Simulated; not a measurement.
# C4H6 (1,3-butadiene): a chain of runs

Wanted: a structure relaxation (singlet C4H6, HF/6-311G**), then vibrational wavenumbers (singlet C4H6, HF/6-311G**), then the energy (singlet C4H6, CCSD(T)/STO-3G), then a single-point energy (doublet [C4H6]+, UCCSD(T)/STO-3G), then a structure relaxation (doublet [C4H6]+, UHF/6-311G**) of C4H6. 

Program for the calculation: unnamed code.

### Step 1. The structure to begin with

C4H6 has 10 atoms, charge 0, and is taken as a singlet. As SMILES, `C=CC=C`. All atoms were displaced at random from a relaxed shape. The run starts from this shape.

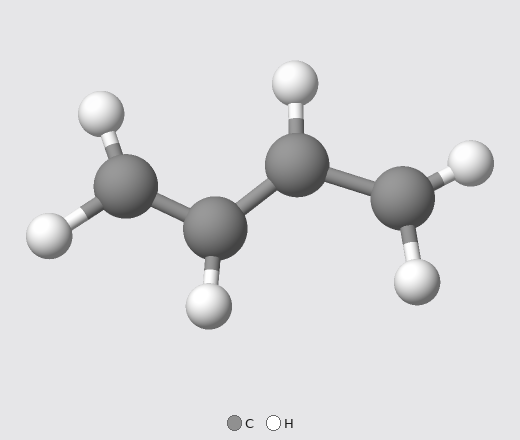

Viewed from a chosen angle; carbon grey, hydrogen white.

### Step 2. A geometry optimisation at HF/6-311G(d,p) (run 1)

Input file in.yaml:

```yaml
crystal:
  periodic: [false, false, false]
  atoms:
    - symbol: C
      position_ang: [-1.294572, 0.900709, -0.987805]
    - symbol: C
      position_ang: [-0.468743, 0.456255, 0.098201]
    - symbol: C
      position_ang: [0.487751, -0.484125, -0.011029]
    - symbol: C
      position_ang: [1.173330, -0.735224, 1.041073]
    - symbol: H
      position_ang: [-0.973351, 0.574556, -2.048305]
    - symbol: H
      position_ang: [-2.124348, 1.474671, -1.042466]
    - symbol: H
      position_ang: [-0.848109, 0.885250, 1.027960]
    - symbol: H
      position_ang: [0.948503, -0.924920, -0.852537]
    - symbol: H
      position_ang: [1.047514, -0.491767, 2.023677]
    - symbol: H
      position_ang: [2.105162, -1.485538, 1.011625]
basis:
  gaussian: {orbitals: 6-311G_st__st_.json}
hamiltonian: {xc: hf}
relax: {}
```

The basis set 6-311G** is read from a file made from the Basis Set Exchange's data (not shown).

Run with:

```sh
$ dft run in.yaml --threads 1 --pin off --max-ram 2610MiB --events-out events.jsonl --progress --plain --runs-dir runs
```

The program printed, shortened:

```text
Warning: RAYON_NUM_THREADS=1 ignored (pool sized by the plan → 1); use --threads N
[...]
Functional definition: HF
  name "HF"
[...]
968 factors; integrals over basis functions are off by at most 3.7e-4 eV
[...]
mean field -4214.81680835 eV, -154.8916608014 hartree, gradient 2.4e-5 eV, S^2 0.000000; 0 other end points of the search recorded, 0 dependent functions left out
[...]
reference -4214.81680835 eV, -154.8916608014 hartree; 15, 15 occupied and 93, 93 virtual orbitals, 968 factors
relax step   1: F+E_penalty+E_count = -4214.81680835 eV  Δ(F+E_penalty+E_count) = +0.000e0 eV  max|allowed force component| = 9.500e0 eV/Å  Δτ_max = 0.0000 Å  (28 SCF iters, accepted)
[...]
relax step   6: F+E_penalty+E_count = -4216.67992514 eV  Δ(F+E_penalty+E_count) = -3.820e-4 eV  max|allowed force component| = 1.599e-2 eV/Å  Δτ_max = 0.0037 Å  (25 SCF iters, accepted)
[...]
relax step   7: F+E_penalty+E_count = -4216.67994708 eV  Δ(F+E_penalty+E_count) = -2.194e-5 eV  max|allowed force component| = 1.837e-3 eV/Å  Δτ_max = 0.0021 Å  (18 SCF iters, accepted)
968 factors; integrals over basis functions are off by at most 4.8e-4 eV
mean field -4216.67994708 eV, -154.9601298868 hartree, gradient 4.1e-5 eV, S^2 0.000000; 1 other end points of the search recorded, 0 dependent functions left out
[...]
reference -4216.67994708 eV, -154.9601298868 hartree; 15, 15 occupied and 93, 93 virtual orbitals, 968 factors
Total energy: -4216.67994708 eV, -154.9601298868 hartree
Atom 0 at    -1.242468     0.847942    -1.034215 Å, force    -0.000705    -0.000725    -0.000092 eV/Å
Atom 1 at    -0.565861     0.477448     0.039083 Å, force     0.000510    -0.001837     0.000925 eV/Å
Atom 2 at     0.575499    -0.444371     0.013325 Å, force     0.001100     0.001148    -0.000149 eV/Å
Atom 3 at     1.253622    -0.813482     1.086164 Å, force    -0.000882     0.000602     0.000243 eV/Å
Atom 4 at    -0.988253     0.484681    -2.015989 Å, force     0.000537    -0.000322     0.000396 eV/Å
Atom 5 at    -2.073647     1.526955    -0.967981 Å, force     0.000149     0.000363     0.000123 eV/Å
Atom 6 at    -0.849457     0.861888     1.006070 Å, force     0.000447     0.000367     0.000635 eV/Å
Atom 7 at     0.858104    -0.829716    -0.953581 Å, force     0.000606     0.000138    -0.001101 eV/Å
Atom 8 at     1.000412    -0.449457     2.067916 Å, force    -0.000486     0.000846    -0.000472 eV/Å
Atom 9 at     2.085185    -1.492021     1.019601 Å, force    -0.001276    -0.000581    -0.000508 eV/Å
Dipole moment:    -0.000004     0.000072    -0.000028 e Å
```

It took 14 s on 1 thread of Arm Neoverse V1, shared host; peak memory 0.17 GiB.

Step by step:

```tsv
step	energy from the first frame kept (eV)	largest force (eV/Å)
1	0.0000	12.0422
2	-1.5167	3.6552
3	-1.7475	1.9743
4	-1.8530	0.6787
5	-1.8627	0.0708
6	-1.8631	0.0162
7	-1.8631	0.0021
```

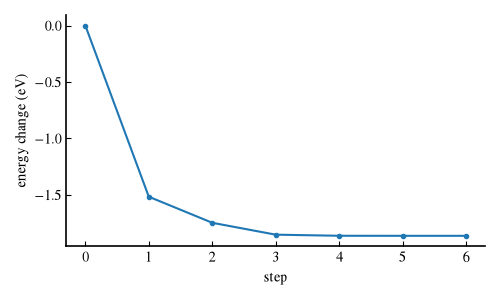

Energy along the run.

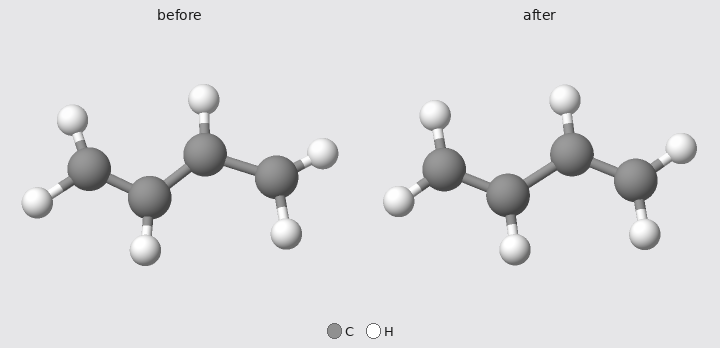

Before and after, at one scale.

After the run. Bond lengths: C1–C2 1.322 Å, C2–C3 1.467 Å, C3–C4 1.322 Å, C1–H5 1.077 Å, C1–H6 1.075 Å, C2–H7 1.079 Å, C3–H8 1.079 Å, C4–H9 1.077 Å, C4–H10 1.075 Å. Some angles: C1–C2–C3 124.1°, C2–C3–C4 124.1°, C1–C2–H7 119.6°, C3–C2–H7 116.4°, C2–C1–H5 121.7°, C2–C1–H6 121.5°, C2–C3–H8 116.4°, C4–C3–H8 119.6°, C3–C4–H9 121.7°, C3–C4–H10 121.5°.

### Step 3. The harmonic vibrations at HF/6-311G(d,p) (run 2)

Input file in.yaml:

```yaml
crystal:
  periodic: [false, false, false]
  atoms:
    - {symbol: C, position_ang: [-1.242468, 0.847942, -1.034215]}
    - {symbol: C, position_ang: [-0.565861, 0.477448, 0.039083]}
    - {symbol: C, position_ang: [0.575499, -0.444371, 0.013325]}
    - {symbol: C, position_ang: [1.253622, -0.813482, 1.086164]}
    - {symbol: H, position_ang: [-0.988253, 0.484681, -2.015989]}
    - {symbol: H, position_ang: [-2.073647, 1.526955, -0.967981]}
    - {symbol: H, position_ang: [-0.849457, 0.861888, 1.006070]}
    - {symbol: H, position_ang: [0.858104, -0.829716, -0.953581]}
    - {symbol: H, position_ang: [1.000412, -0.449457, 2.067916]}
    - {symbol: H, position_ang: [2.085185, -1.492021, 1.019601]}
basis:
  gaussian:
    orbitals: 6-311G_st__st_.json
hamiltonian:
  xc: hf
phonons:
  temperatures: {t_min: 100, t_max: 600, t_step: 100}
```

The basis set 6-311G** is read from a file made from the Basis Set Exchange's data (not shown).

Run with:

```sh
$ dft run in.yaml --threads 1 --pin off --max-ram 2610MiB --events-out events.jsonl --progress --plain --runs-dir runs
```

The program printed, shortened:

```text
Warning: RAYON_NUM_THREADS=1 ignored (pool sized by the plan → 1); use --threads N
[... 2 set-up lines as earlier in the session ...]
[...]
972 factors; integrals over basis functions are off by at most 3.5e-4 eV
[...]
mean field -4216.67994792 eV, -154.9601299176 hartree, gradient 1.3e-5 eV, S^2 0.000000; 0 other end points of the search recorded, 0 dependent functions left out
[...]
reference -4216.67994792 eV, -154.9601299176 hartree; 15, 15 occupied and 93, 93 virtual orbitals, 972 factors
[...]
972 factors; integrals over basis functions are off by at most 3.6e-4 eV
[...]
mean field -4216.67977671 eV, -154.9601236260 hartree, gradient 2.7e-6 eV, S^2 0.000000; 0 other end points of the search recorded, 0 dependent functions left out
[...]
reference -4216.67977671 eV, -154.9601236260 hartree; 15, 15 occupied and 93, 93 virtual orbitals, 972 factors
[...]
972 factors; integrals over basis functions are off by at most 3.5e-4 eV
[...]
Atom 2 at     0.575499    -0.444371     0.013325 Å, force     0.001091     0.001147    -0.000127 eV/Å
Atom 3 at     1.253622    -0.813482     1.086164 Å, force    -0.000880     0.000607     0.000242 eV/Å
Atom 4 at    -0.988253     0.484681    -2.015989 Å, force     0.000536    -0.000319     0.000399 eV/Å
Atom 5 at    -2.073647     1.526955    -0.967981 Å, force     0.000133     0.000375     0.000127 eV/Å
Atom 6 at    -0.849457     0.861888     1.006070 Å, force     0.000448     0.000370     0.000653 eV/Å
Atom 7 at     0.858104    -0.829716    -0.953581 Å, force     0.000613     0.000133    -0.001117 eV/Å
Atom 8 at     1.000412    -0.449457     2.067916 Å, force    -0.000487     0.000842    -0.000477 eV/Å
Atom 9 at     2.085185    -1.492021     1.019601 Å, force    -0.001279    -0.000578    -0.000507 eV/Å
Dipole moment:    -0.000004     0.000072    -0.000028 e Å
Vibrations: 168.40 318.48 548.61 581.56 848.37 949.47 1057.45 1061.24 1077.13 1108.64 1150.23 1310.43 1416.38 1421.55 1522.70 1588.42 1789.52 1869.87 3277.94 3281.94 3297.25 3300.49 3367.24 3368.28 cm⁻¹, zero-point energy 2.459944 eV
```

Wall time 84 s (1 thread of Arm Neoverse V1, shared host); peak memory 0.17 GiB.

### Step 4. A single-point energy at CCSD(T)/STO-3G (run 3)

Input file input.yaml:

```yaml
basis:
  gaussian: {orbitals: STO-3G}
crystal:
  periodic: [false, false, false]
  atoms:
    - symbol: C
      position_ang: [-1.242468, 0.847942, -1.034215]
    - symbol: C
      position_ang: [-0.565861, 0.477448, 0.039083]
    - symbol: C
      position_ang: [0.575499, -0.444371, 0.013325]
    - symbol: C
      position_ang: [1.253622, -0.813482, 1.086164]
    - symbol: H
      position_ang: [-0.988253, 0.484681, -2.015989]
    - symbol: H
      position_ang: [-2.073647, 1.526955, -0.967981]
    - symbol: H
      position_ang: [-0.849457, 0.861888, 1.006070]
    - symbol: H
      position_ang: [0.858104, -0.829716, -0.953581]
    - symbol: H
      position_ang: [1.000412, -0.449457, 2.067916]
    - symbol: H
      position_ang: [2.085185, -1.492021, 1.019601]
correlation: {method: ccsd_t}
scf: {omitted_lower_state_checks: [cluster_reference]}
output: {orbitals: {seedname: orbitals}}
```

Run with:

```sh
$ dft run input.yaml --threads 1 --pin off --max-ram 2610MiB --events-out events.jsonl --progress --plain --runs-dir runs
```

The program printed, shortened:

```text
Warning: RAYON_NUM_THREADS=1 ignored (pool sized by the plan → 1); use --threads N
[... 2 set-up lines as earlier in the session ...]
[...]
358 factors; integrals over basis functions are off by at most 3.2e-5 eV
[...]
mean field -4163.87591725 eV, -153.0196175824 hartree, gradient 9.0e-6 eV, S^2 0.000000; 0 other end points of the search recorded, 0 dependent functions left out; unrestricted orbitals would lower it
4 core orbitals not correlated: weight in the atoms' cores, before any rotation towards them, 1.000 or more for the frozen orbitals, at most 0.000 for the correlated occupied ones
reference -4163.87591725 eV, -153.0196175824 hartree; 11, 11 occupied and 11, 11 virtual orbitals, 358 factors
second order -6.36665118 eV of doubles, -0.00000000 eV of singles
cycle   1  -7.44979929 eV  change    -1.1e0 eV  update   8.7e-2
[...]
cycle  10  -8.14991299 eV  change   -4.0e-6 eV  update   5.6e-6
perturbative correction -0.07225725 eV, -0.0026554049 hartree
Total energy: -4172.09808748 eV, -153.3217767653 hartree
Checks for a lower state left out: cluster_reference
```

Run time: 0.28 s. Hardware: 1 thread of Arm Neoverse V1, shared host.

### Step 5. The doublet cation: the energy at UCCSD(T)/STO-3G (run 4)

Changes to input.yaml since step 4:

```diff
@@ -1,3 +1 @@
-basis:
-  gaussian: {orbitals: STO-3G}
 crystal:
@@ -25,4 +23,12 @@
       position_ang: [2.085185, -1.492021, 1.019601]
-correlation: {method: ccsd_t}
-scf: {omitted_lower_state_checks: [cluster_reference]}
-output: {orbitals: {seedname: orbitals}}
+basis:
+  gaussian:
+    orbitals: STO-3G
+total_charge: 1
+magnetization:
+  spin_polarized: true
+  initial_magnetization: 1
+correlation:
+  method: ccsd_t
+scf:
+  omitted_lower_state_checks: [cluster_reference]
```

Run with:

```sh
$ dft run input.yaml --threads 1 --pin off --max-ram 2610MiB --events-out events.jsonl --progress --plain --runs-dir runs
```

The program printed, shortened:

```text
Warning: RAYON_NUM_THREADS=1 ignored (pool sized by the plan → 1); use --threads N
[... 2 set-up lines as earlier in the session ...]
[...]
356 factors; integrals over basis functions are off by at most 4.6e-5 eV
[...]
mean field -4157.58243447 eV, -152.7883363561 hartree, gradient 2.9e-6 eV, S^2 0.903302; 0 other end points of the search recorded, 0 dependent functions left out
4 core orbitals not correlated: weight in the atoms' cores, before any rotation towards them, 1.000 or more for the frozen orbitals, at most 0.000 for the correlated occupied ones
reference -4157.58243447 eV, -152.7883363561 hartree; 11, 10 occupied and 11, 12 virtual orbitals, 356 factors
second order -5.28630499 eV of doubles, -0.00000000 eV of singles
cycle   1  -6.28221034 eV  change    -1.0e0 eV  update   8.6e-2
[...]
cycle  10  -6.91004140 eV  change   -1.9e-6 eV  update   1.2e-5
perturbative correction -0.11699839 eV, -0.0042996115 hartree
Total energy: -4164.60947426 eV, -153.0465753054 hartree
Checks for a lower state left out: cluster_reference
```

Run time: 0.48 s. Hardware: 1 thread of Arm Neoverse V1, shared host.

### Step 6. The doublet cation: a structure relaxation at UHF/6-311G(d,p) (run 5)

Changes to in.yaml since step 3:

```diff
@@ -16,5 +16,8 @@
     orbitals: 6-311G_st__st_.json
+total_charge: 1
+magnetization:
+  spin_polarized: true
+  initial_magnetization: 1
 hamiltonian:
   xc: hf
-phonons:
-  temperatures: {t_min: 100, t_max: 600, t_step: 100}
+relax: {}
```

The basis set 6-311G** is read from a file made from the Basis Set Exchange's data (not shown).

Run with:

```sh
$ dft run in.yaml --threads 1 --pin off --max-ram 2610MiB --events-out events.jsonl --progress --plain --runs-dir runs
```

The program printed, shortened:

```text
Warning: RAYON_NUM_THREADS=1 ignored (pool sized by the plan → 1); use --threads N
[...]
[... 2 set-up lines as earlier in the session ...]
[...]
972 factors; integrals over basis functions are off by at most 3.5e-4 eV
[...]
mean field -4208.99901416 eV, -154.6778608083 hartree, gradient 1.1e-5 eV, S^2 0.878937; 0 other end points of the search recorded, 0 dependent functions left out
[...]
reference -4208.99901416 eV, -154.6778608083 hartree; 15, 14 occupied and 93, 94 virtual orbitals, 972 factors
relax step   1: F+E_penalty+E_count = -4208.99901416 eV  Δ(F+E_penalty+E_count) = +0.000e0 eV  max|allowed force component| = 3.764e0 eV/Å  Δτ_max = 0.0000 Å  (77 SCF iters, accepted)
[...]
relax step   4: F+E_penalty+E_count = -4209.32809628 eV  Δ(F+E_penalty+E_count) = -2.271e-2 eV  max|allowed force component| = 5.816e-2 eV/Å  Δτ_max = 0.0423 Å  (30 SCF iters, accepted)
[...]
Total energy: -4209.32830182 eV, -154.6899619067 hartree
Atom 0 at    -1.244077     0.845469    -1.054285 Å, force    -0.001980     0.002882     0.009201 eV/Å
Atom 1 at    -0.533828     0.457269     0.069211 Å, force     0.009151    -0.007569    -0.001421 eV/Å
Atom 2 at     0.544365    -0.423408    -0.017115 Å, force    -0.009159     0.007575     0.001432 eV/Å
Atom 3 at     1.254739    -0.811453     1.106356 Å, force     0.001919    -0.002974    -0.009166 eV/Å
Atom 4 at    -0.983187     0.476879    -2.030892 Å, force    -0.007265     0.005948     0.000350 eV/Å
Atom 5 at    -2.073432     1.524860    -0.976303 Å, force     0.002263    -0.003090    -0.007800 eV/Å
Atom 6 at    -0.819559     0.843626     1.032492 Å, force    -0.007563     0.005728    -0.002837 eV/Å
Atom 7 at     0.830046    -0.809829    -0.980384 Å, force     0.007681    -0.005587     0.002792 eV/Å
Atom 8 at     0.993870    -0.442836     2.082959 Å, force     0.007287    -0.005932    -0.000366 eV/Å
Atom 9 at     2.084201    -1.490711     1.028353 Å, force    -0.002334     0.003018     0.007814 eV/Å
Dipole moment:     0.000013     0.000017    -0.000003 e Å
```

Wall time 15 s (1 thread of Arm Neoverse V1, shared host); peak memory 0.2 GiB.

The path in brief:

```tsv
step	energy from the first frame kept (eV)	largest force (eV/Å)
1	0.0000	5.7156
2	-0.3006	1.7152
3	-0.3064	0.3510
4	-0.3291	0.0716
5	-0.3293	0.0120
```

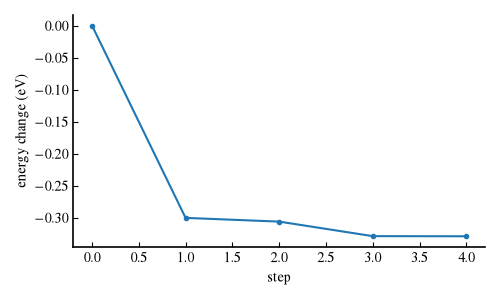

Energy along the run.

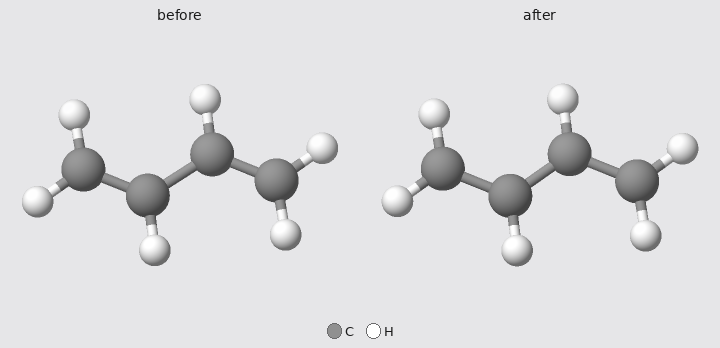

Before and after, at one scale.

After the run. Bond lengths: C1–C2 1.385 Å, C2–C3 1.395 Å, C3–C4 1.385 Å, C1–H5 1.076 Å, C1–H6 1.075 Å, C2–H7 1.076 Å, C3–H8 1.076 Å, C4–H9 1.076 Å, C4–H10 1.075 Å. Some angles: C1–C2–C3 121.6°, C2–C3–C4 121.6°, C1–C2–H7 119.3°, C3–C2–H7 119.2°, C2–C1–H5 121.1°, C2–C1–H6 120.9°, C2–C3–H8 119.2°, C4–C3–H8 119.3°, C3–C4–H9 121.1°, C3–C4–H10 120.9°.

### Step 7. Results

| quantity | value |
| --- | --- |
| run 1, HF/6-311G**: total energy at the end | -154.96013 Eh |
| run 1, HF/6-311G**: dipole moment | 0.00 D |
| run 2, HF/6-311G**: largest force on an atom | 0.002 eV/Å |
| run 2, HF/6-311G**: lowest harmonic wavenumber | 168 cm⁻¹ |
| run 2, HF/6-311G**: highest harmonic wavenumber | 3368 cm⁻¹ |
| run 2, HF/6-311G**: zero-point energy | 237.3 kJ/mol |
| run 3, CCSD(T)/STO-3G: total energy | -153.32178 Eh |
| run 3, CCSD(T)/STO-3G: HOMO energy (Hartree–Fock orbitals) | -7.38 eV |
| run 3, CCSD(T)/STO-3G: LUMO energy (Hartree–Fock orbitals) | 6.80 eV |
| run 3, CCSD(T)/STO-3G: HOMO–LUMO gap (Hartree–Fock orbitals) | 14.18 eV |
| run 3, CCSD(T)/STO-3G: correlation energy (4 core orbitals frozen) | -302.2 mEh |
| run 3, CCSD(T)/STO-3G: (T) correction | -2.66 mEh |
| run 3, CCSD(T)/STO-3G: T1 diagnostic | 0.002 |
| doublet cation, run 4: total energy | -153.04658 Eh |
| doublet cation, run 4: correlation energy (4 core orbitals frozen) | -258.2 mEh |
| doublet cation, run 4: (T) correction | -4.30 mEh |
| doublet cation, run 4: ⟨S²⟩ of the reference determinant | 0.903 |
| doublet cation, run 4: T1 diagnostic | 0.024 |
| doublet cation, run 5: total energy at the end | -154.68996 Eh |
| doublet cation, run 5: ⟨S²⟩ | 0.914 |
| vertical ionisation energy (to the doublet cation), CCSD(T)/STO-3G | 7.489 eV |
| adiabatic ionisation energy (to the doublet cation, no zero-point term), HF/6-311G** | 7.352 eV |

In words: At CCSD(T)/STO-3G: removing an electron at fixed nuclei costs 7.49 eV (173 kcal/mol). In a minimal basis such a difference can be off by several eV, whatever the method. At HF/6-311G**: the adiabatic ionisation energy (to the doublet cation, no zero-point term) is 7.35 eV (709 kJ/mol). The optimisation (run 1, HF/6-311G**) took 6 steps and changed the energy by -1.863 eV. Mulliken charges (run 1, HF/6-311G**) run from -0.18 on C4 to +0.11 on H10; they depend strongly on the basis. All 24 modes are real, so the shape is a minimum at this level.
